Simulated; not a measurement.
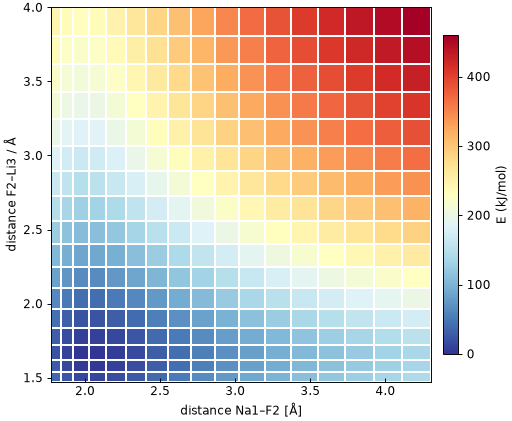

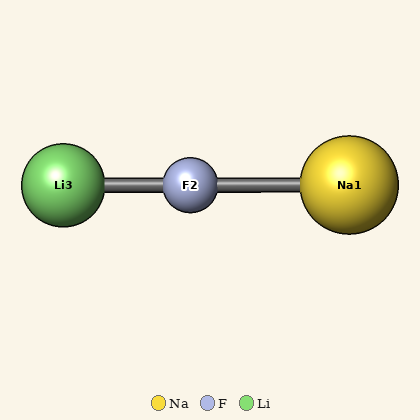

Energy landscape of the system Na⁺ + FLi. First axis: distance Na1–F2. Second axis: distance F2–Li3. Nothing is relaxed (the angle Na1–F2–Li3 is fixed at 180 degrees). The scan uses a 17 × 17 grid. Energies are in kJ/mol, from the lowest grid point. The D4 coefficients can switch as the alkali atoms part, which puts small steps into the map. All numbers below come from an electronic-structure code, RKS PBE0-D4/def2-TZVPD.

Drawn: one coloured cell a grid point. The second picture is the structure at the lowest point.

Q: Where are the lowest and the highest points?

A: The lowest grid point is at distance Na1–F2 = 2.080 Å, distance F2–Li3 = 1.665 Å. The highest grid point, distance Na1–F2 = 4.208 Å, distance F2–Li3 = 3.904 Å, lies 459 kJ/mol above the lowest.

Grid values (kJ/mol):

| distance F2–Li3 ↓, distance Na1–F2 → | 1.873 | 2.080 | 2.337 | 2.627 | 2.944 | 3.283 | 3.640 | 4.015 |
| --- | --- | --- | --- | --- | --- | --- | --- | --- |
| 3.904 | 235 | 236 | 266 | 306 | 348 | 387 | 420 | 447 |
| 3.522 | 214 | 214 | 242 | 282 | 322 | 359 | 390 | 417 |
| 3.155 | 188 | 186 | 213 | 250 | 289 | 324 | 354 | 379 |
| 2.807 | 154 | 152 | 177 | 212 | 248 | 281 | 309 | 333 |
| 2.479 | 114 | 110 | 133 | 165 | 199 | 231 | 257 | 279 |
| 2.175 | 72 | 66 | 86 | 117 | 148 | 177 | 201 | 221 |
| 1.900 | 31 | 23 | 41 | 69 | 98 | 125 | 147 | 165 |
| 1.665 | 10 | 0 | 16 | 42 | 69 | 94 | 114 | 131 |
| 1.504 | 24 | 12 | 26 | 50 | 76 | 99 | 119 | 135 |

The table holds every second grid line.

Time for the 289 points that were run: 10 min on 1 thread of Intel(R) Xeon(R) Platinum 8375C CPU @ 2.90GHz (Ice Lake), on a shared host.
